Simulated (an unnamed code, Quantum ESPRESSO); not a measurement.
# Sc2CCl2 MXene, 1 layer in an electric field, part 7 of 7

Aim: how Sc2CCl2 MXene, 1 layer screens a field along its normal, and what the field does to its bands.

Quantum ESPRESSO 7.5; plane-wave DFT, PBE, GBRV ultrasoft pseudopotentials; geometry and cross-check by the unnamed code with PAW datasets.

So far. Step 14 (Density by pp.x): The density integrates to 40.000 electrons, as the 40 of the input ask. Step 19 (The same in the unnamed code: field 0.1 V/Å): At 0.1 V/Å the unnamed code's dipole is 0.0389 e Å against 0.0389 from pw.x.

## 23. SCF with pw.x, with degauss = 0.2

Another try, with an input changed as a hurried user might.

The input, f1.bad.in:

```
&control
  prefix = 'f1.bad'
  outdir = './out'
  pseudo_dir = './pseudo'
  calculation = 'scf'
  tprnfor = .true.
  tefield = .true.
  dipfield = .true.
/
&system
  ibrav = 0
  nat = 5
  ntyp = 3
  ecutwfc = 40
  ecutrho = 200
  occupations = 'smearing'
  smearing = 'fd'
  degauss = 0.2
  edir = 3
  emaxpos = 0.97
  eopreg = 0.04
  eamp = 0.00194469
/
&electrons
  conv_thr = 1e-09
  mixing_beta = 0.4
  electron_maxstep = 100
  mixing_mode = 'plain'
/
ATOMIC_SPECIES
  Cl  35.4500  cl_pbe_v1.4.uspp.F.UPF
  Sc  44.9559  sc_pbe_v1.uspp.F.UPF
  C   12.0110  c_pbe_v1.2.uspp.F.UPF
CELL_PARAMETERS angstrom
  3.44543660479831 0.00000000000000 0.00000000000000
  -1.72271830239915 2.98383562688414 -0.00000000000000
  0.00000000000000 -0.00000000000000 23.02912625740000
ATOMIC_POSITIONS crystal
  Cl  0.333333333333 0.666666666667 0.374023181471
  Sc  0.666666666667 0.333333333333 0.446591237779
  C   -0.000000000000 0.000000000000 0.499999845465
  Sc  0.333333333333 0.666666666667 0.553408711050
  Cl  0.666666666667 0.333333333333 0.625977024234
K_POINTS automatic
  12 12 1 0 0 0
```

Launch:

```bash
OMP_NUM_THREADS=1 mpirun -n 4 pw.x -nk 4 -in f1.bad.in > f1.bad.out
```

Output:

```text
[banner, memory and clock lines left out]
Program PWSCF v.7.5 starts
[citation notice left out]

[...]
bravais-lattice index     =            0
     lattice parameter (alat)  =       6.5109  a.u.
     unit-cell volume          =    1597.6926 (a.u.)^3
     number of atoms/cell      =            5
     number of atomic types    =            3
     number of electrons       =        40.00
     number of Kohn-Sham states=           24
     kinetic-energy cutoff     =      40.0000  Ry
     charge density cutoff     =     200.0000  Ry
     scf convergence threshold =      1.0E-09
     mixing beta               =       0.4000
     number of iterations used =            8  plain     mixing
     Exchange-correlation= SLA  PW   PBE  PBE
                           (   1   4   3   4   0   0   0)

[...]
PseudoPot. # 1 for Cl read from file:
     ./pseudo/cl_pbe_v1.4.uspp.F.UPF
     Pseudo is Ultrasoft + core correction, Zval =  7.0
     Generated by new atomic code, or converted to UPF format
     Using radial grid of  909 points,  6 beta functions with:
                l(1) =   0
                l(2) =   0
                l(3) =   1
                l(4) =   1
                l(5) =   2
                l(6) =   2
     Q(r) pseudized with  8 coefficients,  rinner =    1.300   1.300   1.300
                                                       1.300   1.300

     PseudoPot. # 2 for Sc read from file:
     ./pseudo/sc_pbe_v1.uspp.F.UPF
     Pseudo is Ultrasoft + core correction, Zval = 11.0
     Generated by new atomic code, or converted to UPF format
     Using radial grid of  849 points,  6 beta functions with:
                l(1) =   0
                l(2) =   0
                l(3) =   1
                l(4) =   1
                l(5) =   2
                l(6) =   2
     Q(r) pseudized with  6 coefficients,  rinner =    1.200   1.200   1.200
                                                       1.200   1.200

     PseudoPot. # 3 for C  read from file:
     ./pseudo/c_pbe_v1.2.uspp.F.UPF
     Pseudo is Ultrasoft + core correction, Zval =  4.0
     Generated by new atomic code, or converted to UPF format
     Using radial grid of  721 points,  4 beta functions with:
                l(1) =   0
                l(2) =   0
                l(3) =   1
                l(4) =   1
     Q(r) pseudized with  8 coefficients,  rinner =    1.100   1.100   1.100

     atomic species   valence    mass     pseudopotential
     Cl                7.00    35.45000     Cl( 1.00)
     Sc               11.00    44.95590     Sc( 1.00)
     C                 4.00    12.01100     C ( 1.00)

     No symmetry found

[...]
number of k points=    74  Fermi-Dirac smearing, width (Ry)=  0.2000
[...]
Dense  grid:    76353 G-vectors     FFT dimensions: (  30,  30, 200)

     Smooth grid:    54481 G-vectors     FFT dimensions: (  27,  27, 180)

     Check: negative core charge=   -0.000002

     Initial potential from superposition of free atoms

     starting charge      39.9951, renormalised to      40.0000

     negative rho (up, down):  3.036E-02 0.000E+00

     Adding external electric field

     Computed dipole along edir(3) :
        Dipole               -0.0000 Ry au,         -0.0000 Debye
        Dipole field         -0.0000 Ry au,

        E field amplitude [Ha a.u.]:  1.9447E-03
        Potential amp.        0.1625 Ry
        Total length         41.7780 bohr

     Starting wfcs are   38 randomized atomic wfcs

     Self-consistent Calculation

     iteration #  1     ecut=    40.00 Ry     beta= 0.40
     Davidson diagonalization with overlap
     ethr =  1.00E-02,  avg # of iterations =  2.0

     negative rho (up, down):  2.989E-02 0.000E+00

     Adding external electric field

     Computed dipole along edir(3) :
        Dipole                0.8070 Ry au,          2.0511 Debye
        Dipole field          0.0063 Ry au,

        E field amplitude [Ha a.u.]:  1.9447E-03
        Potential amp.       -0.3679 Ry
        Total length         41.7780 bohr

     total energy              =    -267.22683929 Ry
     estimated scf accuracy    <       2.88026148 Ry

     iteration #  2     ecut=    40.00 Ry     beta= 0.40
[...]
negative rho (up, down):  2.915E-02 0.000E+00

[...]
Dipole               -2.1440 Ry au,         -5.4496 Debye
[...]
E field amplitude [Ha a.u.]:  1.9447E-03
[...]
total energy              =    -263.50605128 Ry
     estimated scf accuracy    <      86.40068110 Ry

     iteration #  3     ecut=    40.00 Ry     beta= 0.40
[...]
negative rho (up, down):  2.888E-02 0.000E+00

[...]
Dipole               -0.3544 Ry au,         -0.9007 Debye
[...]
E field amplitude [Ha a.u.]:  1.9447E-03
[...]
total energy              =    -266.28871542 Ry
     estimated scf accuracy    <      63.79813202 Ry

     iteration #  4     ecut=    40.00 Ry     beta= 0.40
[...]
negative rho (up, down):  2.939E-02 0.000E+00

[...]
Dipole               -0.2777 Ry au,         -0.7058 Debye
[...]
E field amplitude [Ha a.u.]:  1.9447E-03
[...]
total energy              =    -268.62952671 Ry
     estimated scf accuracy    <       0.27687486 Ry

     iteration #  5     ecut=    40.00 Ry     beta= 0.40
[...]
negative rho (up, down):  2.955E-02 0.000E+00

[...]
Dipole               -0.1821 Ry au,         -0.4629 Debye
[...]
E field amplitude [Ha a.u.]:  1.9447E-03
[...]
total energy              =    -268.65850241 Ry
     estimated scf accuracy    <       0.11630022 Ry

     iteration #  6     ecut=    40.00 Ry     beta= 0.40
[...]
c_bands:  1 eigenvalues not converged
[...]
negative rho (up, down):  2.959E-02 0.000E+00

[...]
Dipole               -0.2213 Ry au,         -0.5624 Debye
[...]
E field amplitude [Ha a.u.]:  1.9447E-03
[...]
total energy              =    -268.65634101 Ry
     estimated scf accuracy    <       0.30075527 Ry

[...]
iteration # 31     ecut=    40.00 Ry     beta= 0.40
[...]
c_bands:  1 eigenvalues not converged
     c_bands:  1 eigenvalues not converged
     c_bands:  1 eigenvalues not converged
     c_bands:  1 eigenvalues not converged
     c_bands:  1 eigenvalues not converged
     c_bands:  1 eigenvalues not converged
     c_bands:  1 eigenvalues not converged
     c_bands:  1 eigenvalues not converged
[...]
negative rho (up, down):  2.955E-02 0.000E+00

[...]
Dipole                0.1509 Ry au,          0.3837 Debye
[...]
E field amplitude [Ha a.u.]:  1.9447E-03
[...]
total energy              =    -268.63878022 Ry
     estimated scf accuracy    <       0.00000024 Ry

     iteration # 32     ecut=    40.00 Ry     beta= 0.40
[...]
negative rho (up, down):  2.955E-02 0.000E+00

[...]
Dipole                0.1509 Ry au,          0.3836 Debye
[...]
E field amplitude [Ha a.u.]:  1.9447E-03
[...]
total energy              =    -268.63878023 Ry
     estimated scf accuracy    <       0.00000010 Ry

     iteration # 33     ecut=    40.00 Ry     beta= 0.40
[...]
negative rho (up, down):  2.955E-02 0.000E+00

[...]
Dipole                0.1509 Ry au,          0.3836 Debye
[...]
E field amplitude [Ha a.u.]:  1.9447E-03
[...]
total energy              =    -268.63878023 Ry
     estimated scf accuracy    <          3.0E-09 Ry

     iteration # 34     ecut=    40.00 Ry     beta= 0.40
[...]
c_bands:  1 eigenvalues not converged
     c_bands:  1 eigenvalues not converged
     c_bands:  1 eigenvalues not converged
[...]
negative rho (up, down):  2.955E-02 0.000E+00

[...]
Dipole                0.1510 Ry au,          0.3839 Debye
[...]
E field amplitude [Ha a.u.]:  1.9447E-03
[...]
End of self-consistent calculation

          k = 0.0000 0.0000 0.0000 (  6891 PWs)   bands (ev):

   -47.2047 -47.1539 -26.1842 -25.8831 -25.8599 -25.8599 -25.8143 -25.8143
   -17.2158 -17.1834  -9.8271  -5.8544  -5.2162  -3.9902  -3.9902  -3.9142
    -3.9142  -1.9115  -0.8854  -0.8854   2.8022   2.8022   2.9828   3.6097

          k = 0.0000 0.0962 0.0000 (  6911 PWs)   bands (ev):

   -47.2021 -47.1529 -26.1765 -25.9110 -25.8665 -25.8516 -25.8310 -25.8156
   -17.1825 -17.1528  -9.7755  -5.7926  -5.2425  -4.1485  -4.1312  -4.0198
    -3.9526  -1.8640  -1.0622  -0.9127   2.5760   2.9147   3.0316   3.8597

[...]
the Fermi energy is     1.3019 ev

!    total energy              =    -268.63878023 Ry
     estimated scf accuracy    <          3.2E-10 Ry
     smearing contrib. (-TS)   =      -2.41894155 Ry
     internal energy E=F+TS    =    -266.21983868 Ry

     The total energy is F=E-TS. E is the sum of the following terms:
     one-electron contribution =   -2011.63783893 Ry
     hartree contribution      =    1008.67070137 Ry
     xc contribution           =     -49.39442493 Ry
     ewald contribution        =     786.14213183 Ry
     electric field correction =      -0.00040801 Ry

     convergence has been achieved in  34 iterations

     negative rho (up, down):  2.955E-02 0.000E+00

     Forces acting on atoms (cartesian axes, Ry/au):

     atom    1 type  1   force =     0.00000019    0.00000022   -0.06885025
     atom    2 type  2   force =    -0.00000024   -0.00000045    0.03012012
     atom    3 type  3   force =    -0.00000012    0.00000027    0.00018358
     atom    4 type  2   force =    -0.00000013   -0.00000035   -0.03051021
     atom    5 type  1   force =     0.00000031    0.00000031    0.06905676

     Total force =     0.106524     Total SCF correction =     0.000102

[...]
```

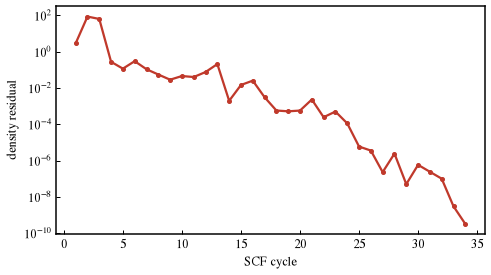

Residual by cycle in this run.

The cycle converged. A setting was moved off its sound value on purpose, so this run is a test.

The fault put into the input: a smearing typed in eV where Ry are read (system.degauss = 0.2).

Beside the run it was changed from:

```
                     quantity   this run  unchanged run  difference
dipole along the normal (e·Å)    0.07993        0.03889       0.041
             free energy (eV)  -3655.017      -3636.723         -18
               SCF iterations         34             10
```

The free energy moves by -3.7e+03 meV an atom.

This run starts from superposed atoms, the unchanged one from a saved density, so their iteration counts don't compare.

The free energy holds the smearing's entropy term, so it moves with degauss by construction.

The physical values in this table move by up to 1.1e+02 %.

## 24. The arithmetic

α = Δp/E = (0.03889 − (-0.00002)) e Å / 0.1 V/Å = 0.3891 e Å²/V; times e/(4πε₀) = 14.40 V Å this is 5.603 Å³. With A = 10.281 Å², 4πα/A = 6.849 Å.

## 25. Summary of results

```
polarisability along the normal, a cell    : 5.60 Å³
sheet polarisability 4πα/A                 : 6.85 Å
dipole without a field                     : 0 e·Å
Kohn-Sham ionisation potential, upper face : 5.98 eV
gap along the path at 0 V/Å                : 0.90 eV
gap along the path at 0.2 V/Å              : 0.90 eV
gap along the path at 0.4 V/Å              : 0.90 eV
```

The sheet answers a field with a polarisability of 5.60 Å³ a cell, or 4πα/A = 6.85 Å (PBE, GBRV ultrasoft). In pw.x the dipole follows the field linearly over the range tried. A perfect conductor 6.85 Å thick would screen alike; the outer atoms lie 5.80 Å apart. At 0.1 V/Å the sheet takes 0.685 eV off the potential drop. At 0.2 V/Å the gap along the path is unchanged within 0.01 eV. Quantum ESPRESSO and the unnamed code give 5.603 and 5.604 Å³ for the polarisability (pw.x from 0 and 0.1 V/Å, the unnamed code from ±0.1 V/Å), which agree. The ions stay at their zero-field places, so this is the electrons' response alone. Semilocal gaps are too small, and in strong fields empty levels can belong to the vacuum.

[Logs are printed without paths, hosts, clocks, repeated set-up lines and the standing remarks that a program may print on its own settings, such as how far it seeks lower states.]

[Hosts, paths, dates, database ids (printed as entryN), source tags and the programs' standing remarks are cut or masked in the printed files.]

[Maps of the electrostatic potential energy from the unnamed code leave out the sawtooth potential of an applied field or a dipole correction, so their vacuum need not be flat; planar profiles and work functions include it.]
